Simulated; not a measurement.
# Simulated STM of HfGe2N4, 3 layers, AA', part 3 of 4

What would an STM show on HfGe2N4, 3 layers, AA' at several biases?

Plane-wave DFT, PBE-D3(BJ), built-in PAW (the session's first sound run).

So far. Step 2 (Relaxing the slab): The lattice constant a goes from 3.020 to 3.137 Å.

### 3. Images and spectra (continued)

Level of this step: plane-wave DFT, PBE-D3(BJ), built-in PAW; Tersoff-Hamann images.

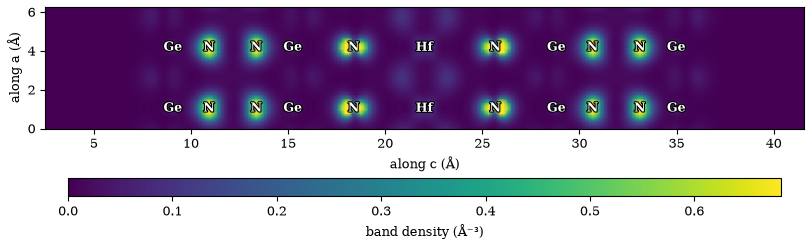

Band density in the ca plane at fractional y = 0.667, with atoms of Ge and N and Hf within 0.2 Å of it. The far vacuum is left out of the map.

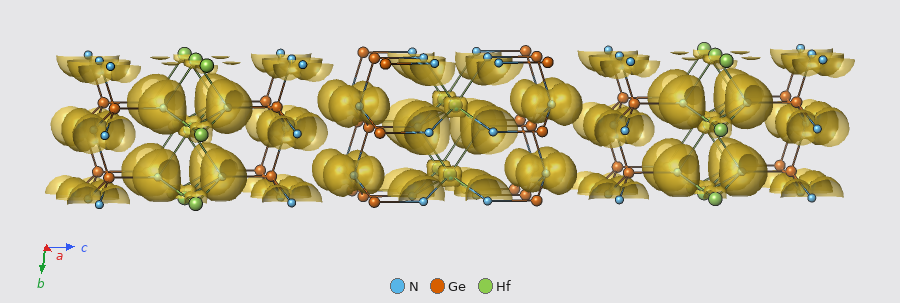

Surface of band density = 0.07 Å⁻³, which holds about 70 % of the integral of its size. 2×2×1 cells are drawn. Bonds to atoms that aren't drawn are left out.

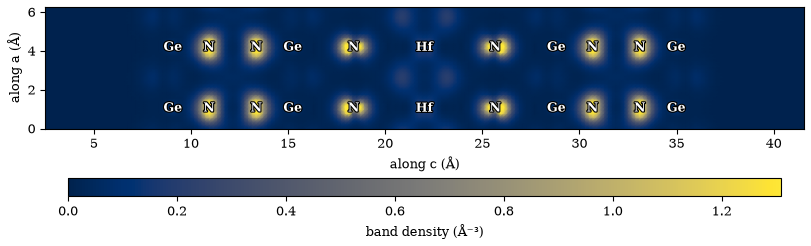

Band density in the ca plane at fractional y = 0.667, with atoms of Ge and N and Hf within 0.2 Å of it. The far vacuum is left out of the map.

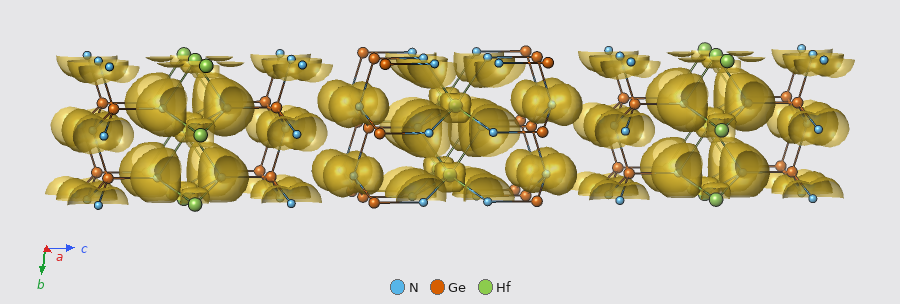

Surface of band density = 0.12 Å⁻³, which holds about 70 % of the integral of its size. 2×2×1 cells are drawn. Bonds to atoms that aren't drawn are left out.

Over the biases and setpoints the corrugation runs from 0.0048 to 0.32 Å.

### 4. Another functional: hamiltonian.xc = "rpbe"

This step: plane-wave DFT, RPBE, built-in PAW; Tersoff-Hamann images, but for the change named below.

The geometry is kept and the functional is RPBE; other changes against the main runs: but for the change named below files and no dispersion term, which doesn't act on the electrons.

File input.yaml:

```yaml
crystal:
  lattice:
    - [3.1368191531, 0.0, 0.0]
    - [-1.5684095766, 2.7165650737, 0.0]
    - [0.0, 0.0, 44.0696588698]
  atoms:
    - { symbol: "N", position: [0.0, 0.0, 0.1928764646] }
    - { symbol: Ge, position: [0.3333333333, 0.6666666667, 0.205951449] }
    - { symbol: "N", position: [0.3333333333, 0.6666666667, 0.2483788673] }
    - { symbol: Hf, position: [0.0, 0.0, 0.2760173976] }
    - { symbol: "N", position: [0.3333333333, 0.6666666667, 0.3036380988] }
    - { symbol: Ge, position: [0.3333333333, 0.6666666667, 0.3460211765] }
    - { symbol: "N", position: [0.0, 0.0, 0.3587354935] }
    - { symbol: "N", position: [0.3333333333, 0.6666666667, 0.4172887061] }
    - { symbol: Ge, position: [0.0, 0.0, 0.4299939438] }
    - { symbol: "N", position: [0.0, 0.0, 0.4723781533] }
    - { symbol: Hf, position: [0.3333333333, 0.6666666667, 0.5] }
    - { symbol: "N", position: [0.0, 0.0, 0.5276218467] }
    - { symbol: Ge, position: [0.0, 0.0, 0.5700060562] }
    - { symbol: "N", position: [0.3333333333, 0.6666666667, 0.5827112939] }
    - { symbol: "N", position: [0.0, 0.0, 0.6412645065] }
    - { symbol: Ge, position: [0.3333333333, 0.6666666667, 0.6539788235] }
    - { symbol: "N", position: [0.3333333333, 0.6666666667, 0.6963619012] }
    - { symbol: Hf, position: [0.0, 0.0, 0.7239826024] }
    - { symbol: "N", position: [0.3333333333, 0.6666666667, 0.7516211327] }
    - { symbol: Ge, position: [0.3333333333, 0.6666666667, 0.794048551] }
    - { symbol: "N", position: [0.0, 0.0, 0.8071235354] }
kpoints:
  mp_grid: { grid: [24, 24, 1] }
hamiltonian:
  xc: rpbe
scf:
  occupations: { method: fermi_dirac, width: 0.05 }
  convergence: { dr2_threshold: 1.0e-09 }
  n_extra_bands: 31
efield:
  axis: 3
  dipole_correction: true
  ramp_position: 0.97
  ramp_width: 0.06
output:
  band_densities: [{ e_range: [-2.0, 0] }, { e_range: [0, 2.0] }]
  write_potential: true
  write_density: true
  volumetric_format: npy
```

On the command line:

```sh
$ dft run input.yaml --threads 4 --pin off --max-ram 12288MiB --backend cpu --events-out ev --progress --plain --runs-dir out
```

Numbers of over 12 decimals in the logs are rounded to 6 here.

Log:

```text
[...]
Crystal: 21 atoms, lattice volume = 375.534 Å³
Basis set: ecut = 420 eV, 7263 PW (Γ)
Bands: 142, of which v1, the nominal top of the filled ones, is band 111 counted from 1 (110 counted from 0)
Symmetry: 6 space group operations
k-points: 61 of 576 (time reversal used)
[...]
SCF iter   1: F=—  HF=-77639.858988 eV  |F-HF|=—  |Δ(HF+E_count)|=         —  Δρ=6.92e-3  dr2=2.56e-1  ethr=1.77e-3  p=0.000 e·Å  D=3.09e-13 V/Å  ΔV_dip=-0.00 eV  dr2_dipole=6.87e-8  V_vac-E_F(+/−)=5.72/5.72 eV  ⟨swp⟩=6.8  Hψ=31930  notcnv=0  defer=1079
[...]
SCF iter  13: F=-77639.835076 eV  HF=-77639.835076 eV  |F-HF|=2.33e-10  |Δ(HF+E_count)|=  6.11e-10  Δρ=2.68e-7  dr2=6.26e-10  ethr=1.00e-12  p=0.000 e·Å  D=2.08e-7 V/Å  ΔV_dip=-0.00 eV  dr2_dipole=4.06e-12  V_vac-E_F(+/−)=5.62/5.62 eV  ⟨swp⟩=12.8  Hψ=33509  notcnv=0
SCF 1 converged in 13 iterations: F = -77639.835076 eV  dr2 = 6.26e-10
[...]
SCF converged after 13 iterations
Free energy (F): -77639.835076 eV
[...]
Internal energy: -77639.835076 eV  (E = F + TS)
E sigma→0 (E₀):  -77639.835076 eV
Entropy (-TS):   -0.000000 eV (-0.000 meV/atom)
Fermi energy:    6.987704 eV
Dipole field:    D = -0.000002 V/Å  (p = -0.000004 e·Å, saw-weighted, corrected)
Work function:   Φ+ = 5.6200 eV   Φ− = 5.6199 eV
[...]
--- Band table (eV; the first three rows and the last of 61) ---
  k-point 0: bands = [... 107 lower, 5.3747, 5.3747, 5.8265, 6.2638, 7.5434, 7.7126, 7.8923, 8.6393, ... 27 higher]
  k-point 1: bands = [... 107 lower, 5.3481, 5.4995, 5.8804, 6.2766, 7.6917, 7.8465, 8.0166, 8.7551, ... 27 higher]
  k-point 2: bands = [... 107 lower, 5.2871, 5.6389, 5.9546, 6.2769, 8.0482, 8.1731, 8.3158, 9.0515, ... 27 higher]
  k-point 60: bands = [... 107 lower, 5.2055, 5.8639, 5.9126, 5.9192, 8.5454, 8.5564, 8.5585, 11.0054, ... 27 higher]
--- Band densities, each state counted as filled ---
  window                                       electrons  max residual (eV)  cut levels
  e_range: [-2, 0]                             12.687500             2.5e-6           0
  e_range: [0, 2]                               6.114583             4.7e-4           0
```

Wall time 3.4 min (4 threads of Arm Neoverse V1, shared host); peak memory 3.6 GiB.

This step gave:

| Item | Value |
| --- | --- |
| dipole along the normal | -3.67e-6 e·Å |
| decay constant at -2 V | 1.482 Å⁻¹ |
| decay constant at +2 V | 1.068 Å⁻¹ |

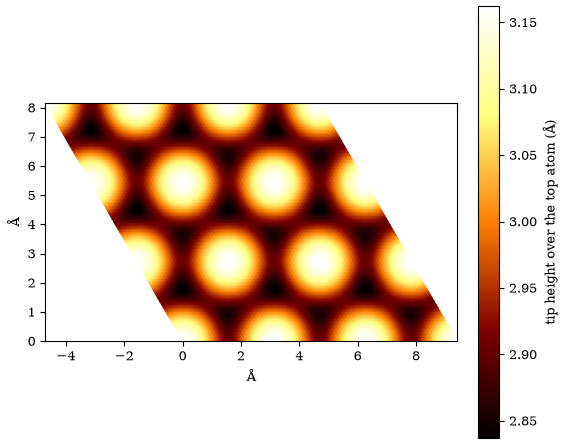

Tip height over the top atom over a1 and a2. Constant current at the density 7.098e-05 e/Å^3, sample bias -2 V. The cell is repeated, with its origin at the lower left corner.

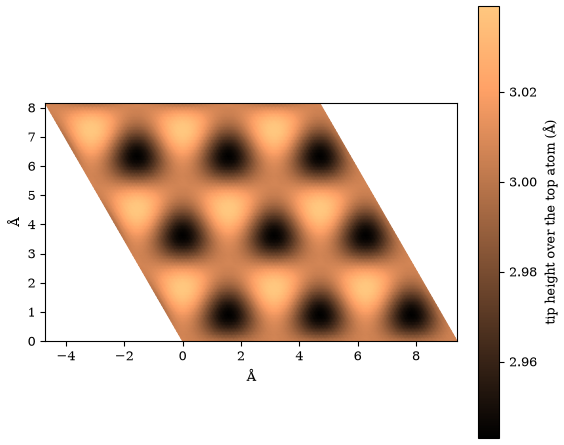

Tip height over the top atom over a1 and a2. Constant current at the density 2.891e-05 e/Å^3, sample bias +2 V. The cell is repeated, with its origin at the lower left corner.

The gap is 1.26 eV.

### 5. Another functional: hamiltonian.xc = "r2scan"

This step: plane-wave DFT, r2SCAN, built-in PAW; Tersoff-Hamann images, but for the change named below.

The geometry is kept and the functional is r2SCAN; other changes against the main runs: but for the change named below files, cutoff 420 → 500 and no dispersion term, which doesn't act on the electrons.

input.yaml: that of step 4 with these lines changed.

```diff
@@ -30,3 +30,3 @@
 hamiltonian:
-  xc: rpbe
+  xc: r2scan
 scf:
```

Log:

```text
[...]
Crystal: 21 atoms, lattice volume = 375.534 Å³
Basis set: ecut = 500 eV, 9521 PW (Γ), exchange–correlation on 96×96×1296 points (64 copies of the dense FFT grid, shifted against one another)
Bands: 142, of which v1, the nominal top of the filled ones, is band 111 counted from 1 (110 counted from 0)
Symmetry: 6 space group operations
k-points: 61 of 576 (time reversal used)
[...]
SCF iter   1: F=—  HF=-77646.403692 eV  |F-HF|=—  |Δ(HF+E_count)|=         —  Δρ=1.04e-2  dr2=4.37e-1  dr2_τ=1.45e0  ethr=1.77e-3  p=0.000 e·Å  D=4.06e-13 V/Å  ΔV_dip=-0.00 eV  dr2_dipole=1.92e-7  V_vac-E_F(+/−)=5.95/5.95 eV  ⟨swp⟩=7.0  Hψ=32648  notcnv=0  defer=1024
[...]
SCF iter  15: F=-77646.665856 eV  HF=-77646.665856 eV  |F-HF|=3.78e-10  |Δ(HF+E_count)|=  5.53e-10  Δρ=1.11e-7  dr2=1.11e-10  dr2_τ=5.20e-12  ethr=1.00e-12  p=-0.000 e·Å  D=-6.33e-7 V/Å  ΔV_dip=0.00 eV  dr2_dipole=2.68e-11  V_vac-E_F(+/−)=5.87/5.87 eV  ⟨swp⟩=2.7  Hψ=24199  notcnv=0
SCF 1 converged in 15 iterations: F = -77646.665856 eV  dr2 = 1.11e-10
[...]
SCF converged after 15 iterations
[...]
Free energy (F): -77646.665856 eV
[...]
Internal energy: -77646.665856 eV  (E = F + TS)
E sigma→0 (E₀):  -77646.665856 eV
Fermi energy:    6.776192 eV
Dipole field:    D = 0.000004 V/Å  (p = 0.000009 e·Å, saw-weighted, corrected)
Work function:   Φ+ = 5.8669 eV   Φ− = 5.8671 eV
[...]
--- Band table (eV; the first three rows and the last of 61) ---
  k-point 0: bands = [... 107 lower, 4.9148, 4.9148, 5.4513, 5.8913, 7.5191, 7.6807, 7.8620, 8.6488, ... 27 higher]
  k-point 1: bands = [... 107 lower, 4.8876, 5.0807, 5.4977, 5.8988, 7.6662, 7.8160, 7.9875, 8.7694, ... 27 higher]
  k-point 2: bands = [... 107 lower, 4.8237, 5.2236, 5.5610, 5.8905, 8.0230, 8.1459, 8.2887, 9.0632, ... 27 higher]
  k-point 60: bands = [... 107 lower, 4.7655, 5.4318, 5.4771, 5.4838, 8.4375, 8.4465, 8.4490, 10.9523, ... 27 higher]
--- Band densities, each state counted as filled ---
  window                                       electrons  max residual (eV)  cut levels
  e_range: [-2, 0]                              8.156250             1.6e-6           0
  e_range: [0, 2]                               6.031250             3.7e-4           0
```

Wall time 7.1 min (4 threads); peak memory 5.1 GiB; 28 min of CPU time.

Numbers from this step:

| Item | Value |
| --- | --- |
| dipole along the normal | 9.23e-6 e·Å |
| decay constant at -2 V | 1.534 Å⁻¹ |
| decay constant at +2 V | 1.125 Å⁻¹ |

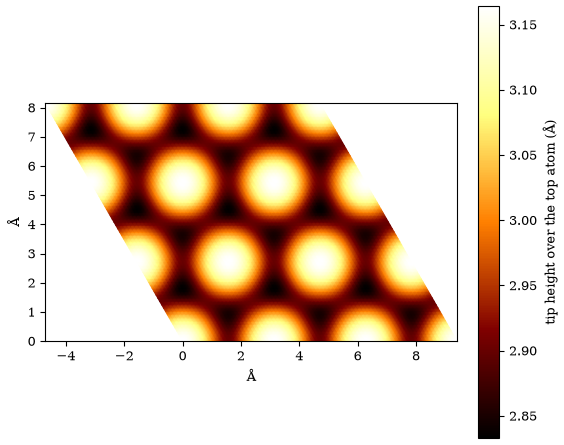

Tip height over the top atom over a1 and a2. Constant current at the density 3.906e-05 e/Å^3, sample bias -2 V. The cell is repeated, with its origin at the lower left corner.

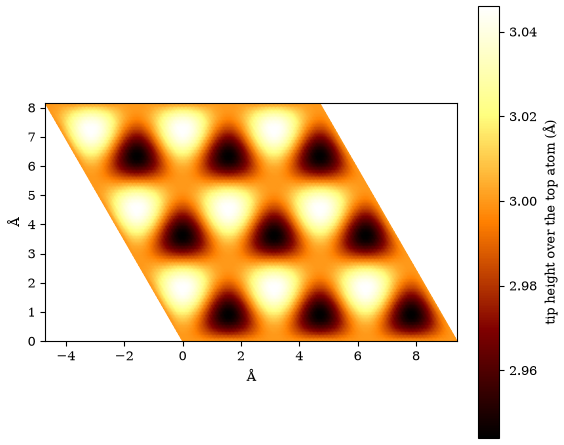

Tip height over the top atom over a1 and a2. Constant current at the density 1.692e-05 e/Å^3, sample bias +2 V. The cell is repeated, with its origin at the lower left corner.

The gap is 1.62 eV.

### 6. The same run with other settings

This step: plane-wave DFT, PBE-D3(BJ), built-in PAW; Tersoff-Hamann images.

A run with a changed input: it repeats the earlier run that gave the images with kpoints.mp_grid.grid from [24, 24, 1] to [6, 6, 1]; its output block differs too.

input.yaml: that of step 5 with these lines changed.

```diff
@@ -28,5 +28,6 @@
 kpoints:
-  mp_grid: { grid: [24, 24, 1] }
+  mp_grid: { grid: [6, 6, 1] }
 hamiltonian:
-  xc: r2scan
+  xc: pbe
+  dispersion: d3bj
 scf:
```

Log:

```text
[...]
Crystal: 21 atoms, lattice volume = 375.534 Å³
Basis set: ecut = 420 eV, 7263 PW (Γ)
Bands: 142, of which v1, the nominal top of the filled ones, is band 111 counted from 1 (110 counted from 0)
Symmetry: 6 space group operations
k-points: 7 of 36 (time reversal used)
[...]
SCF iter   1: F=—  HF=-77555.728475 eV  |F-HF|=—  |Δ(HF+E_count)|=         —  Δρ=6.12e-3  dr2=2.11e-1  ethr=1.77e-3  p=0.000 e·Å  D=3.09e-13 V/Å  ΔV_dip=-0.00 eV  dr2_dipole=8.33e-7  V_vac-E_F(+/−)=5.93/5.93 eV  ⟨swp⟩=6.7  Hψ=3673  notcnv=0  defer=117
[...]
SCF iter  13: F=-77555.706415 eV  HF=-77555.706415 eV  |F-HF|=3.49e-10  |Δ(HF+E_count)|=  2.47e-10  Δρ=2.70e-7  dr2=5.01e-10  ethr=1.00e-12  p=0.000 e·Å  D=6.08e-8 V/Å  ΔV_dip=-0.00 eV  dr2_dipole=4.70e-13  V_vac-E_F(+/−)=5.86/5.86 eV  ⟨swp⟩=1.0  Hψ=2286  notcnv=0
SCF 1 converged in 13 iterations: F = -77555.706415 eV  dr2 = 5.01e-10
[...]
SCF converged after 13 iterations
Free energy (F): -77555.706415 eV
[...]
Internal energy: -77555.706414 eV  (E = F + TS)
E sigma→0 (E₀):  -77555.706414 eV
Entropy (-TS):   -0.000000 eV (-0.000 meV/atom)
Fermi energy:    6.753715 eV
Dipole field:    D = -0.000001 V/Å  (p = -0.000001 e·Å, saw-weighted, corrected)
Work function:   Φ+ = 5.8611 eV   Φ− = 5.8611 eV
[...]
--- Band table (eV; the first three rows and the last of 7) ---
  k-point 0: bands = [... 107 lower, 5.2428, 5.2428, 5.6878, 6.1296, 7.3599, 7.5323, 7.7081, 8.4590, ... 27 higher]
  k-point 1: bands = [... 107 lower, 5.0163, 5.5540, 5.7926, 6.0031, 8.4850, 8.5088, 8.5138, 9.2423, ... 27 higher]
  k-point 2: bands = [... 107 lower, 5.0137, 5.1995, 5.3515, 5.4488, 7.7933, 7.8369, 7.8705, 9.4833, ... 27 higher]
  k-point 6: bands = [... 107 lower, 5.0854, 5.7312, 5.7867, 5.7935, 8.3630, 8.3782, 8.3800, 10.7953, ... 27 higher]
--- Band densities, each state counted as filled ---
  window                                       electrons  max residual (eV)  cut levels
  e_range: [-2, 0]                             14.166667             1.1e-6           0
  e_range: [0, 2]                               6.166667             1.5e-4           0
```

Run time: 22 s. Hardware: 4 threads; peak memory 1.4 GiB; 86 s of CPU time.

| quantity | this run | earlier run | difference |
| --- | --- | --- | --- |
| decay constant at -2 V (Å⁻¹) | 1.498 | 1.499 | -0.0017 |
| corrugation at -2 V, setpoint from 3 Å (Å) | 0.3078 | 0.3229 | -0.015 |
| decay constant at +2 V (Å⁻¹) | 1.118 | 1.095 | 0.023 |
| corrugation at +2 V, setpoint from 3 Å (Å) | 0.1136 | 0.1023 | 0.011 |

What moves beyond 0.01 in its unit (for the dipole 0.5 % and 5e-5 e·Å, for corrugations under 0.1 Å a tenth of their size): decay constant at +2 V (+0.0231 Å⁻¹), corrugation at -2 V, setpoint from 3 Å (-0.0152 Å) and corrugation at +2 V, setpoint from 3 Å (+0.0113 Å).

The change shows in the results, which are not taken further.

(Continued in part 4 of 4.)

[Logs are printed without paths, hosts, clocks, repeated set-up lines and the standing remarks that a program may print on its own settings, such as how far it seeks lower states.]

[Hosts, paths, dates, database ids (printed as entryN), source tags and the programs' standing remarks are cut or masked in the printed files.]
